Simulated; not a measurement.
**What a change does: single-point calculation on CH6N2OSi**

System: CH6N2OSi, SMILES N=C(N)O[SiH3].
Method of the first run: RKS PBE0-D4/def2-TZVPP.

The geometry comes from this level: PBE0-D4/def2-TZVP. Text and figures count atoms from 1; the logs count them from 0 in places.

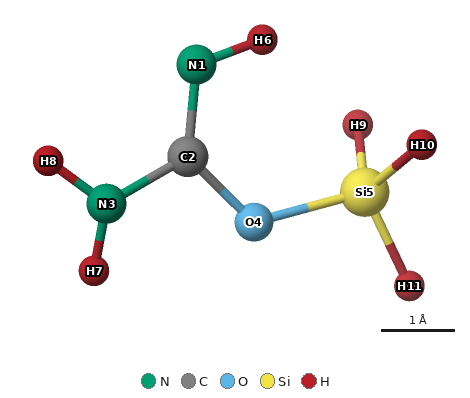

**Figure 1.** The structure as given in the input (ball-and-stick view, seen at a tilt; atoms are numbered from 1 in the order of the input).

### Input file, the first run
```yaml
crystal:
  periodic: [false, false, false]
  atoms:
    - {symbol: N, position_ang: [1.212096, 0.341046, 1.071065]}
    - {symbol: C, position_ang: [0.489654, -0.544211, 0.521329]}
    - {symbol: N, position_ang: [0.630890, -1.869110, 0.806098]}
    - {symbol: O, position_ang: [-0.474500, -0.368610, -0.418814]}
    - {symbol: Si, position_ang: [-0.867953, 1.106936, -1.079175]}
    - {symbol: H, position_ang: [1.040363, 1.277499, 0.723303]}
    - {symbol: H, position_ang: [-0.148722, -2.467305, 0.600536]}
    - {symbol: H, position_ang: [1.167446, -2.077107, 1.629322]}
    - {symbol: H, position_ang: [-1.336432, 2.041087, -0.024968]}
    - {symbol: H, position_ang: [0.305354, 1.695820, -1.770975]}
    - {symbol: H, position_ang: [-1.952898, 0.806953, -2.036920]}
basis:
  gaussian: {orbitals: def2-TZVPP}
hamiltonian: {xc: pbe0, dispersion: d4}
output: {orbitals: {seedname: orbitals}}
```

Launched with:
```bash
dft run in.yaml --threads 4 --pin off --events-out ev --progress --plain --max-ram 10444MiB
```

Hardware: 4 threads of INTEL XEON PLATINUM @ 2.10GHz, 23 GiB of memory available, shared host.

### Output (the first run)
```
Functional definition: PBE0
  parameter a = 0.25
  parameter kappa = 0.804
  parameter beta = 0.06672455060314922
  exchange = (1 - a)*pbe_x(kappa = kappa, mu = beta*pi^2/3) + a*exact_x
  correlation = pbe_c(beta = beta)
1286 factors; their error is unknown
mean field evaluation 1: about -14023.8823 eV, gradient 7.1e1 eV
mean field evaluation 2: about -14016.2636 eV, gradient 9.1e1 eV
mean field evaluation 4: about -14032.7217 eV, gradient 7.1e0 eV
mean field evaluation 8: about -14032.8225 eV, gradient 1.8e-1 eV
mean field evaluation 16: about -14032.8546 eV, gradient 1.8e-4 eV
mean field -14032.85457843 eV, -515.6978939469 hartree, gradient 2.3e-5 eV, S^2 0.000000; 0 other end points of the search recorded, 0 dependent functions left out
reference -14032.85460986 eV, -515.6978951020 hartree; 24, 24 occupied and 226, 226 virtual orbitals, 1286 factors
Total energy: -14033.04012913 eV, -515.7047128094 hartree
```

The input of the second run differs as follows (lines with − go, lines with + come):
```diff
-  gaussian: {orbitals: def2-TZVPP}
+  gaussian: {orbitals: def2-SVP}
```

What does this change do to the results?

The total energy of the second run is 232.3 kcal/mol higher, which measures the change of settings and not a stability. The HOMO goes from −7.11 to −6.83 eV. The LUMO goes from 0.02 to 0.54 eV. The basis functions go from 250 to 104.

### Output (the second run)
```
Functional definition: PBE0
  parameter a = 0.25
  parameter kappa = 0.804
  parameter beta = 0.06672455060314922
  exchange = (1 - a)*pbe_x(kappa = kappa, mu = beta*pi^2/3) + a*exact_x
  correlation = pbe_c(beta = beta)
1189 factors; their error is unknown
mean field evaluation 1: about -14015.5158 eV, gradient 6.1e1 eV
mean field evaluation 2: about -14010.5995 eV, gradient 7.7e1 eV
mean field evaluation 4: about -14022.6926 eV, gradient 4.4e0 eV
mean field evaluation 8: about -14022.7792 eV, gradient 2.8e-1 eV
mean field -14022.77934637 eV, -515.3276359978 hartree, gradient 4.4e-5 eV, S^2 0.000000; 0 other end points of the search recorded, 0 dependent functions left out
reference -14022.77937209 eV, -515.3276369432 hartree; 24, 24 occupied and 80, 80 virtual orbitals, 1189 factors
Total energy: -14022.96489136 eV, -515.3344546506 hartree
```

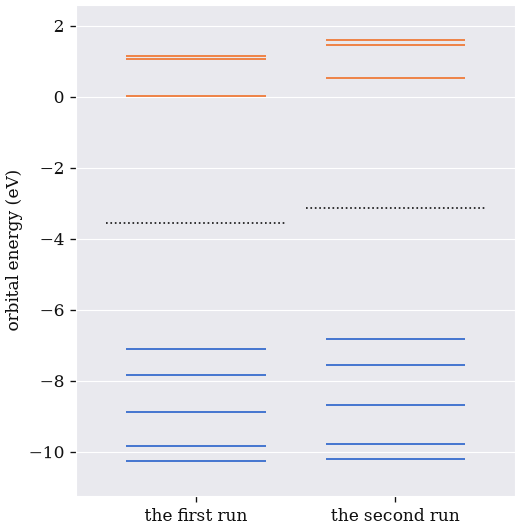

**Figure 2.** The five highest filled and three lowest empty orbital energies of the two runs; the dotted lines part filled from empty levels. The HOMO–LUMO gap is 7.13 eV in the first run and 7.37 eV in the second run.

### The two runs side by side

```csv
quantity,the first run,the second run
outcome,converged,converged
total energy (hartree),−515.704713,−515.334455
HOMO (eV),−7.11,−6.83
LUMO (eV),0.02,0.54
basis functions,250,104
wall time (shared host),1.8 s,0.65 s
```

Hardware used for the timed runs behind this: 4 threads of Intel Xeon Platinum 8581C. The machines were shared, and the program was a development build.
